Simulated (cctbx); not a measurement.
# Structure factors of RbCl: free atoms against the crystal

RbCl, cubic, space group Pm3̄m (No. 221), with a = 3.995 Å. Static structure factors of the conventional cell, from a density by PBE in GPAW (a 450 eV cutoff and 5 × 5 × 5 k-points), are set against those of free spherical atoms at the same places. The geometry is the one relaxed with PBE. The right panel gives the relative changes of the structure factors for X-rays and for electrons, without the weakest reflections.

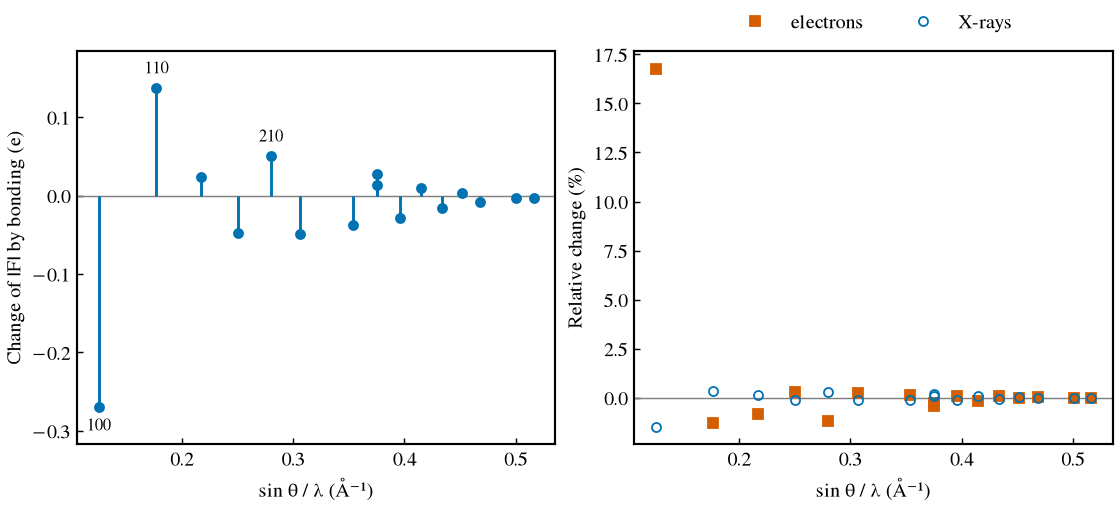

Among the reflections shown the largest change is on 100: |F| goes from 18.39 to 18.12 e, a change of −1.5 %. Past 0.35 Å⁻¹ no reflection shown changes by more than 0.04 e. Bonding rearranges the outer electrons, which are spread out and therefore scatter to small angles alone. Electrons feel the nuclei and the electrons together, and at low angles the two nearly cancel, so the same change of density weighs more: for electrons the structure factor of 100 changes by 16.8 %, for X-rays by −1.5 %.

RbCl normally takes another structure (Fm3̄m).

Values given without a source come from calculations.

Measured cost of this study's runs, whether or not they are used above (RbCl), on shared hosts:

| program | run | level | atoms | k-mesh | cutoff | hardware | wall time |
| --- | --- | --- | --- | --- | --- | --- | --- |
| GPAW | SCF and density | PBE | 2 | 5×5×5 | 450 eV | 4 MPI ranks of Arm Neoverse V2 | 3.3 s |
| cctbx | structure factors | – | – | – | – | 1 thread of Arm Neoverse V2 | 0.23 s |

Each time is that of one step. Some steps read the files of earlier runs, which need not all be listed here.
